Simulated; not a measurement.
# HfB2/SiC/Mg: conductance for both polarities, part 6 of 7

Wanted: the change of resistance of HfB2/SiC/Mg with the barrier's polarity. The lower electrode is HfB2 AlB2(0001), the upper one Mg hcp(0001); the barrier is SiC zinc blende(111) (whole bilayers). In the first transport cell, after relaxation, the nearest pair of electrode and barrier is Hf–C at 2.19 Å, along the normal, at the lower face and Mg–Si at 3.02 Å, at a slant, at the upper one. All share a net of side 3.15 Å, which strains the lower electrode by +0.0 %, the upper one by -1.2 % and the barrier by +1.7 %, against typed lattice constants near PBE's. The first steps treat the bulk electrodes alone.

PBE DFT, plane waves, PAW files (the session's first sound run).

So far, transmission at the Fermi level (a spin, zone mean): step 5 (the open system: T(E), polarity C face on the lower electrode, gap between the …) 5.3e-5; step 6 (conductance on a fine mesh, polarity C face on the lower electrode, gap between …) 2.3e-4. Also channels of the lower lead: step 5 0.340; step 6 0.321.

## 8. The open system: T(E), polarity Si face on the lower electrode, gap between the electrodes 13.16 Å

This step: PBE DFT, plane waves, PAW files; ballistic transmission by layer matching between semi-infinite leads.

System of this step: HfB2/SiC/Mg. The cell holds 35 atoms: 6 Hf, 10 B, 4 Si, 4 C and 11 Mg. Its edges and angles: a = 3.150 Å, b = 3.150 Å, c = 70.464 Å, α = 90.0°, β = 90.0°, γ = 120.0°. Regions: left electrode, 16 atoms (6 Hf and 10 B); barrier, 8 atoms (4 Si and 4 C); right electrode, 11 atoms (11 Mg). Vacuum lies along c.

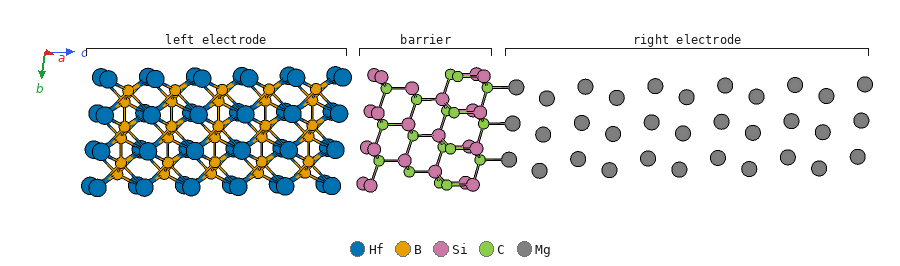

The cell of this step (hafnium blue, boron orange, silicon pink, carbon green, magnesium grey). Bonds to atoms that aren't drawn are left out. 1×3×1 cells are drawn. Some periodic images of atoms are drawn too.

A wide window again for the changed junction, to set beside the first polarity.

input.yaml

```yaml
crystal:
  lattice:
    - [3.15, 0.0, 0.0]
    - [-1.575, 2.7279800219, 0.0]
    - [0.0, 0.0, 70.4638557683]
  atoms:
    - { symbol: Hf, position: [0.0, 0.0, 0.0993417111] }
    - { symbol: B, position: [0.33333333, 0.66666667, 0.1240726925] }
    - { symbol: B, position: [0.66666667, 0.33333333, 0.1240726925] }
    - { symbol: Hf, position: [0.0, 0.0, 0.148803674] }
    - { symbol: B, position: [0.33333333, 0.66666667, 0.1735346555] }
    - { symbol: B, position: [0.66666667, 0.33333333, 0.1735346555] }
    - { symbol: Hf, position: [0.0, 0.0, 0.1982656369] }
    - { symbol: B, position: [0.33333333, 0.66666667, 0.2229966184] }
    - { symbol: B, position: [0.66666667, 0.33333333, 0.2229966184] }
    - { symbol: Hf, position: [0.0, 0.0, 0.2477275999] }
    - { symbol: B, position: [0.33333333, 0.66666667, 0.2724585813] }
    - { symbol: B, position: [0.66666667, 0.33333333, 0.2724585813] }
    - { symbol: Hf, position: [0.0, 0.0, 0.2971895628] }
    - { symbol: B, position: [0.33333333, 0.66666667, 0.3219205443] }
    - { symbol: B, position: [0.66666667, 0.33333333, 0.3219205443] }
    - { symbol: Hf, position: [0.0, 0.0, 0.346352281] }
    - { symbol: Si, position: [0.0, 0.0, 0.3871391699] }
    - { symbol: C, position: [0.66666667, 0.33333333, 0.3961326834] }
    - { symbol: Si, position: [0.66666667, 0.33333333, 0.4232228982] }
    - { symbol: C, position: [0.33333333, 0.66666667, 0.4318603762] }
    - { symbol: Si, position: [0.33333333, 0.66666667, 0.4590489904] }
    - { symbol: C, position: [0.0, 0.0, 0.4675670383] }
    - { symbol: Si, position: [0.0, 0.0, 0.4950424676] }
    - { symbol: C, position: [0.66666667, 0.33333333, 0.5025974837] }
    - { symbol: Mg, position: [0.66666667, 0.33333333, 0.5331773716] }
    - { symbol: Mg, position: [0.33333333, 0.66666667, 0.5691756298] }
    - { symbol: Mg, position: [0.66666667, 0.33333333, 0.6060070364] }
    - { symbol: Mg, position: [0.33333333, 0.66666667, 0.642838443] }
    - { symbol: Mg, position: [0.66666667, 0.33333333, 0.6796698495] }
    - { symbol: Mg, position: [0.33333333, 0.66666667, 0.7165012561] }
    - { symbol: Mg, position: [0.66666667, 0.33333333, 0.7533326627] }
    - { symbol: Mg, position: [0.33333333, 0.66666667, 0.7901640692] }
    - { symbol: Mg, position: [0.66666667, 0.33333333, 0.8269954758] }
    - { symbol: Mg, position: [0.33333333, 0.66666667, 0.8638268824] }
    - { symbol: Mg, position: [0.66666667, 0.33333333, 0.9006582889] }
kpoints:
  mp_grid: { grid: [12, 12, 1] }
scf:
  occupations: { method: fermi_dirac, width: 0.1 }
  max_iter: 150
hamiltonian:
  xc: pbe
output:
  transmission:
    kmesh: [12, 12]
    e_range: [-2.5, 2.5]
    de: 0.1
    leads: [[6, 9], [29, 31]]
  dos: { projected: true, e_range: [-6, 5], de: 0.05 }
  write_potential: true
  write_density: true
  volumetric_format: npy
```

Run with:

```bash
dft run input.yaml --threads 4 --pin off --max-ram 10240MiB --backend cpu --events-out ev --progress --plain --runs-dir out
```

Numbers of over 12 decimals in the logs are rounded to 6 here.

Log:

```text
[...]
Crystal: 35 atoms, lattice volume = 605.506 Å³
Basis set: ecut = 420 eV, 11695 PW (Γ)
Bands: 199, of which v1, the nominal top of the filled ones, is band 164 counted from 1 (163 counted from 0)
Symmetry: 6 space group operations
[...]
k-points: 19 of 144 (time reversal used)
[...]
SCF iter   1: F=—  HF=-120610.501122 eV  |F-HF|=—  |Δ(HF+E_count)|=         —  Δρ=1.06e-2  dr2=2.61e2  ethr=1.77e-3  ⟨swp⟩=10.6  Hψ=20247  notcnv=0  defer=109
[...]
SCF iter  10: F=-120609.581051 eV  HF=-120609.581051 eV  |F-HF|=5.18e-8  |Δ(HF+E_count)|=   1.39e-8  Δρ=1.31e-6  dr2=7.07e-8  ethr=3.05e-11  ⟨swp⟩=20.6  Hψ=18222  notcnv=0
SCF 1 converged in 10 iterations: F = -120609.581051 eV  dr2 = 7.07e-8
[...]
transmission: 116 of 1159 steps passed
transmission: 232 of 1159 steps passed
[...]
transmission: 1159 of 1159 steps passed
[...]
SCF converged after 10 iterations
Free energy (F): -120609.581051 eV
[...]
Internal energy: -120609.255741 eV  (E = F + TS)
E sigma→0 (E₀):  -120609.418396 eV
Entropy (-TS):   -0.325310 eV (-9.295 meV/atom)
Fermi energy:    8.744559 eV
[...]
--- Band table (eV; the first three rows and the last of 19) ---
  k-point 0: bands = [... 160 lower, 8.4196, 8.4747, 8.5741, 9.1168, 9.2176, 9.2176, 9.2785, 9.6241, ... 31 higher]
  k-point 1: bands = [... 160 lower, 8.3527, 8.3770, 8.5776, 8.9233, 9.2143, 9.2650, 9.3108, 9.7711, ... 31 higher]
  k-point 2: bands = [... 160 lower, 8.1120, 8.1370, 8.1694, 8.4282, 8.5761, 8.7163, 9.4838, 9.5369, ... 31 higher]
  k-point 18: bands = [... 160 lower, 8.5845, 8.6900, 8.7479, 8.7809, 8.8149, 8.9111, 8.9190, 8.9195, ... 31 higher]
--- Transmission ---
  basis      : 73 plane waves across, 61 finite elements along
  points     : 19, standing for a mesh of 12 x 12
[...]
channels       : 3.402778e-1 a spin
[...]
slowest decay  : 0.1003 /Å at (0.2500, 0.1667)
[...]
channels       : 7.569444e-1 a spin
[...]
slowest decay  : 0.0143 /Å at (0.4167, 0.1667)
  junction   : crystal 0 to crystal 1, 15.54 to 47.29 Å
    transmission   : 1.075228e-2 a spin
[...]
```

Run time: 3.8 min. Hardware: 4 threads of Arm Neoverse V1, shared host; peak memory 4 GiB.

Numbers from this step:

| Quantity | Value |
| --- | --- |
| free energy | -120609.5811 eV |
| Fermi energy | 8.745 eV |
| transmission at the Fermi level (a spin, zone mean) | 0.01075 |
| channels of the lower lead | 0.3403 |
| channels of the upper lead | 0.7569 |
| potential step in the lower lead | 137.1 meV |
| potential step in the upper lead | 11.1 meV |

One spin. Transmission, zone mean against energy, zero at the Fermi level:

| energy (eV) | transmission, zone mean |
| --- | --- |
| -2.50 | 0.0151 |
| -2.40 | 0.123 |
| -2.20 | 0.0951 |
| -1.90 | 0.0851 |
| -1.60 | 0.0762 |
| -1.30 | 0.0434 |
| -1.00 | 0.163 |
| -0.90 | 0.170 |
| -0.70 | 0.126 |
| -0.40 | 0.0908 |
| -0.10 | 0.0202 |
| 0.00 | 0.0108 |
| 0.10 | 0.00610 |
| 0.40 | 0.00173 |
| 0.70 | 0.00130 |
| 1.00 | 8.4e-4 |
| 1.30 | 7.7e-4 |
| 1.60 | 0.00206 |
| 1.90 | 0.0274 |
| 2.00 | 0.0371 |
| 2.20 | 0.0336 |
| 2.50 | 0.0296 |

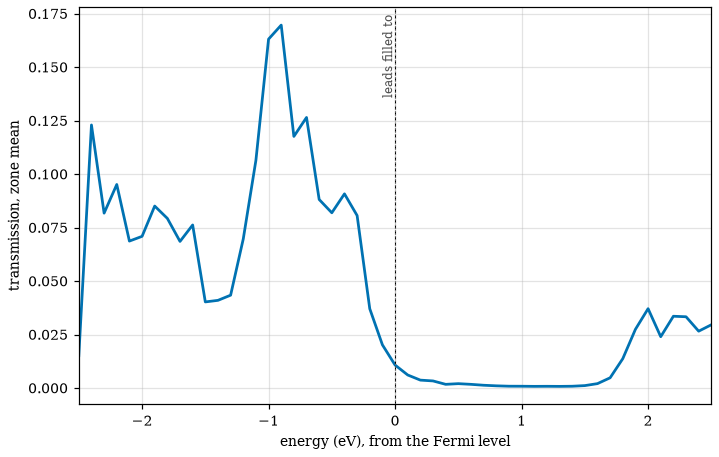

Transmission, zone mean, plotted against energy.

One spin. Table of open channels, zone mean by energy, zero at the Fermi level:

| energy (eV) | lower lead | upper lead |
| --- | --- | --- |
| -2.500 | 0.646 | 0.840 |
| -2.000 | 0.854 | 0.882 |
| -1.500 | 0.521 | 1 |
| -1.000 | 0.632 | 1.01 |
| -0.500 | 0.215 | 0.757 |
| 0.000 | 0.340 | 0.757 |
| 0.500 | 0.688 | 0.896 |
| 1.000 | 1.02 | 1.35 |
| 1.500 | 1.33 | 1.23 |
| 2.000 | 1.60 | 1.30 |
| 2.500 | 1.70 | 1.55 |

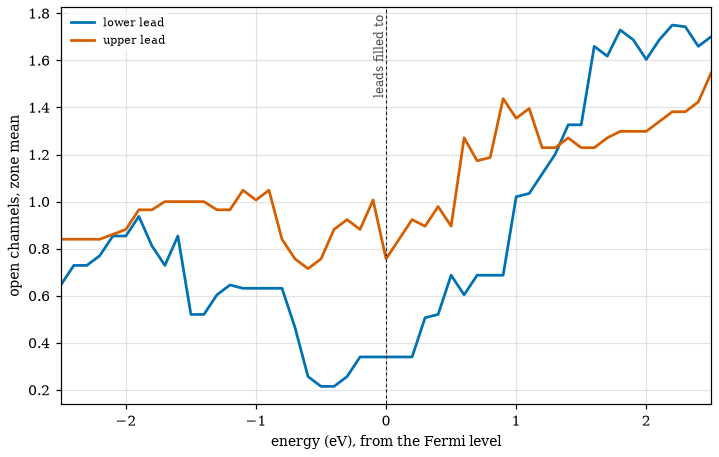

Open channels, zone mean against energy.

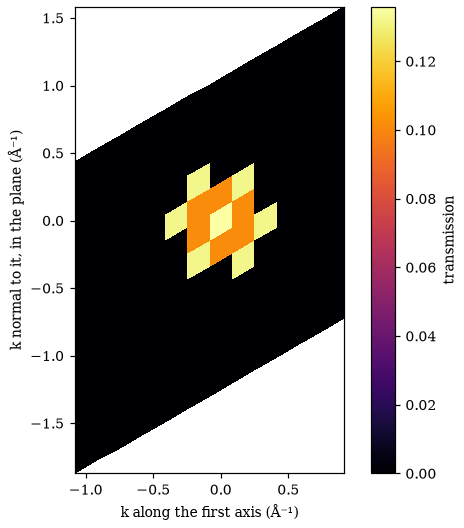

Transmission over k1 and k2. At 0.0000 eV from the Fermi level.

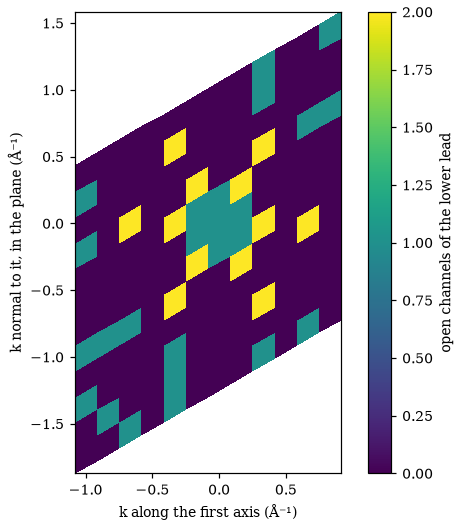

Open channels of the lower lead over k1 and k2. At 0.0000 eV from the Fermi level.

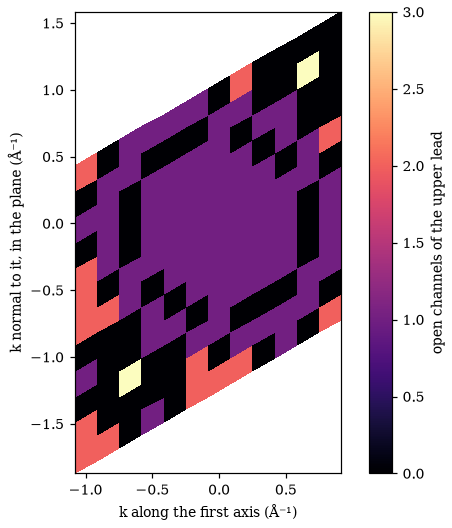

Open channels of the upper lead over k1 and k2. At 0.0000 eV from the Fermi level.

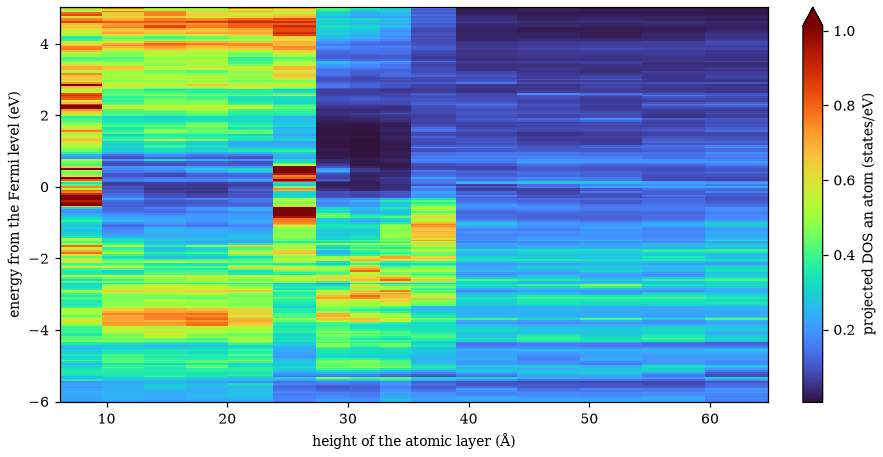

Projected DOS an atom over height of the atomic layer and energy from the Fermi level. Layers: Hf B2 Hf B2 Hf B2 Hf B2 Hf B2 Hf Si C Si C Si C Si C Mg Mg Mg Mg Mg Mg Mg Mg Mg Mg Mg; projections on atoms miss part of the total, and the computed bands can run out at the top of the range; a column is the mean of 2 neighbouring layers, the last of those left over.

At the Fermi level the transmission is 0.011, as a zone mean for one spin on this coarse mesh. At the Fermi level the layers of this cell's barrier hold from 0.0078 to 0.27 states an eV and atom. In the worse lead the potential repeats within 137 meV, which the program flags as too much for a lead, so G carries that doubt.

## 9. Conductance on a fine mesh, polarity Si face on the lower electrode, gap between the electrodes 13.16 Å

The conductance of the changed junction, on the mesh and energies of the first conductance run.

input.yaml: that of step 8 with these lines changed.

```diff
@@ -50,9 +50,5 @@
   transmission:
-    kmesh: [12, 12]
-    e_range: [-2.5, 2.5]
-    de: 0.1
+    kmesh: [30, 30]
+    e_range: [-0.26, 0.27]
+    de: 0.0375
     leads: [[6, 9], [29, 31]]
-  dos: { projected: true, e_range: [-6, 5], de: 0.05 }
-  write_potential: true
-  write_density: true
-  volumetric_format: npy
```

Log:

```text
[...]
Crystal: 35 atoms, lattice volume = 605.506 Å³
Basis set: ecut = 420 eV, 11695 PW (Γ)
Bands: 199, of which v1, the nominal top of the filled ones, is band 164 counted from 1 (163 counted from 0)
Symmetry: 6 space group operations
[...]
k-points: 19 of 144 (time reversal used)
[...]
SCF iter   1: F=—  HF=-120610.501122 eV  |F-HF|=—  |Δ(HF+E_count)|=         —  Δρ=1.06e-2  dr2=2.61e2  ethr=1.77e-3  ⟨swp⟩=10.6  Hψ=20247  notcnv=0  defer=109
[...]
SCF iter  10: F=-120609.581051 eV  HF=-120609.581051 eV  |F-HF|=5.18e-8  |Δ(HF+E_count)|=   1.39e-8  Δρ=1.31e-6  dr2=7.07e-8  ethr=3.05e-11  ⟨swp⟩=20.6  Hψ=18222  notcnv=0
SCF 1 converged in 10 iterations: F = -120609.581051 eV  dr2 = 7.07e-8
[...]
transmission: 489 of 4823 steps passed
transmission: 966 of 4823 steps passed
[...]
transmission: 4823 of 4823 steps passed
SCF converged after 10 iterations
Free energy (F): -120609.581051 eV
[...]
Internal energy: -120609.255741 eV  (E = F + TS)
E sigma→0 (E₀):  -120609.418396 eV
Entropy (-TS):   -0.325310 eV (-9.295 meV/atom)
Fermi energy:    8.744559 eV
[...]
--- Band table (eV; the first three rows and the last of 19) ---
  k-point 0: bands = [... 160 lower, 8.4196, 8.4747, 8.5741, 9.1168, 9.2176, 9.2176, 9.2785, 9.6241, ... 31 higher]
  k-point 1: bands = [... 160 lower, 8.3527, 8.3770, 8.5776, 8.9233, 9.2143, 9.2650, 9.3108, 9.7711, ... 31 higher]
  k-point 2: bands = [... 160 lower, 8.1120, 8.1370, 8.1694, 8.4282, 8.5761, 8.7163, 9.4838, 9.5369, ... 31 higher]
  k-point 18: bands = [... 160 lower, 8.5845, 8.6900, 8.7479, 8.7809, 8.8149, 8.9111, 8.9190, 8.9195, ... 31 higher]
--- Transmission ---
  basis      : 73 plane waves across, 53 finite elements along
  points     : 91, standing for a mesh of 30 x 30
[...]
filled         : 103.0 meV under the level at which it is neutral
    channels       : 3.411111e-1 a spin
[...]
slowest decay  : 0.0158 /Å at (0.4333, 0.1333)
[...]
filled         : 33.4 meV under the level at which it is neutral
    channels       : 8.544444e-1 a spin
[...]
slowest decay  : 0.0159 /Å at (0.2333, 0.0667)
  junction   : crystal 0 to crystal 1, 15.54 to 47.29 Å
    transmission   : 1.059437e-2 a spin
[...]
resistance     : 9.6567e-2 Ω µm² beyond half of each lead's own
```

Run time: 3.7 min. Hardware: 4 threads; peak memory 3.4 GiB.

Numbers from this step:

* transmission at the Fermi level (a spin, zone mean): 0.01059
* channels of the lower lead: 0.3411
* channels of the upper lead: 0.8544
* ballistic conductance of the lower lead: 2.88e14 S/m²
* junction conductance: 1.01e13 S/m²
* error estimates by source, in the log's order: 1.6, 0, 20.8, 128.9, 49.3 %
* resistance-area product beyond the leads: 0.09657 Ω um²

One spin. Table of transmission, zone mean by energy, zero at the Fermi level:

| energy (eV) | transmission, zone mean |
| --- | --- |
| -0.260 | 0.0487 |
| -0.223 | 0.0393 |
| -0.185 | 0.0320 |
| -0.147 | 0.0257 |
| -0.110 | 0.0230 |
| -0.072 | 0.0171 |
| -0.035 | 0.0142 |
| 0.003 | 0.0106 |
| 0.040 | 0.00769 |
| 0.077 | 0.00567 |
| 0.115 | 0.00451 |
| 0.152 | 0.00588 |
| 0.190 | 0.00423 |
| 0.228 | 0.00346 |
| 0.265 | 0.00373 |

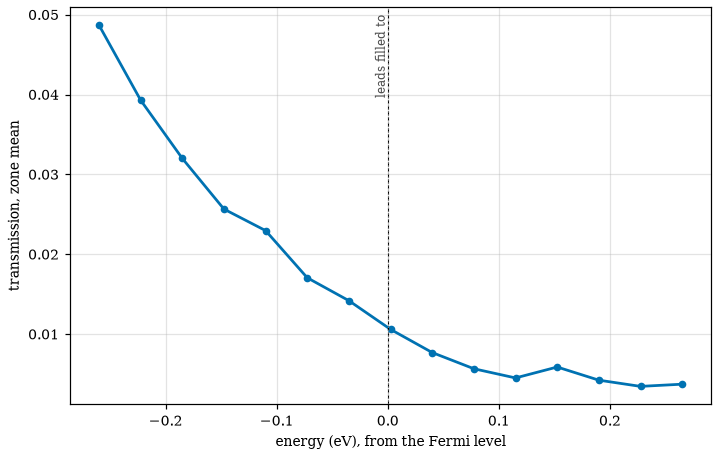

Transmission, zone mean, plotted against energy.

One spin. The open channels, zone mean by energy, zero at the Fermi level:

| energy (eV) | lower lead | upper lead |
| --- | --- | --- |
| -0.260 | 0.194 | 0.801 |
| -0.223 | 0.208 | 0.861 |
| -0.185 | 0.208 | 0.861 |
| -0.147 | 0.214 | 0.888 |
| -0.110 | 0.268 | 0.854 |
| -0.072 | 0.268 | 0.821 |
| -0.035 | 0.308 | 0.888 |
| 0.003 | 0.341 | 0.854 |
| 0.040 | 0.334 | 0.908 |
| 0.077 | 0.321 | 0.921 |
| 0.115 | 0.328 | 0.908 |
| 0.152 | 0.354 | 0.868 |
| 0.190 | 0.421 | 0.921 |
| 0.228 | 0.401 | 0.981 |
| 0.265 | 0.401 | 1.00 |

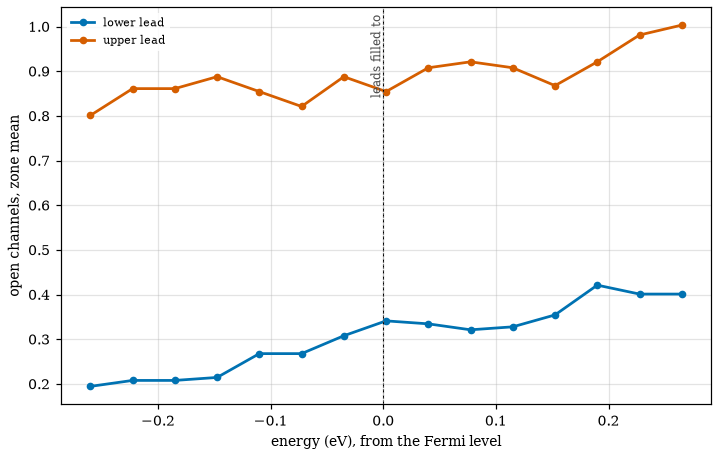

Open channels, zone mean against energy.

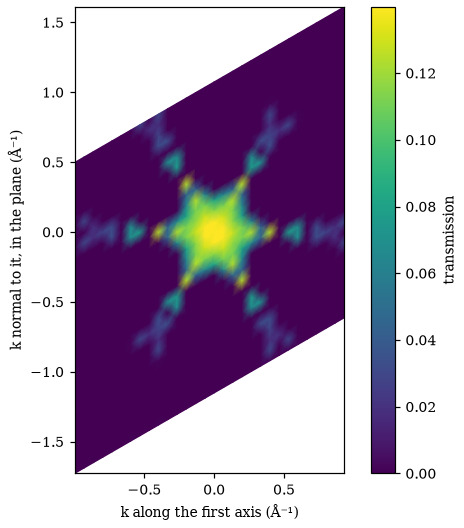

Transmission over k1 and k2. At 0.0025 eV from the Fermi level.

G = 1.0e13 S/m² (1/G = 0.0989 Ω µm²), 39 times the step before of this kind. The largest error estimate is 129 %, from the leads' potential steps. In the worse lead the potential repeats within 137 meV, which the program flags as too much for a lead, so G carries that doubt.

## 10. Electroresistance

This step: Tunnel electroresistance (G_up - G_down) / G_down from the conductances of both polarities, PBE DFT, plane waves, PAW files.

No new run: the two polarities are divided.

This step gave:

```yaml
conductance_first_polarity_s_m2: 2.58e11
conductance_second_polarity_s_m2: 1.01e13
electroresistance: -97 %
```

The two conductances carry error estimates of up to 175 % and 129 %, which the ratio inherits.

(Continued in part 7 of 7.)

[Logs are printed without paths, hosts, clocks, repeated set-up lines and the standing remarks that a program may print on its own settings, such as how far it seeks lower states.]

[Hosts, paths, dates, database ids (printed as entryN), source tags and the programs' standing remarks are cut or masked in the printed files.]
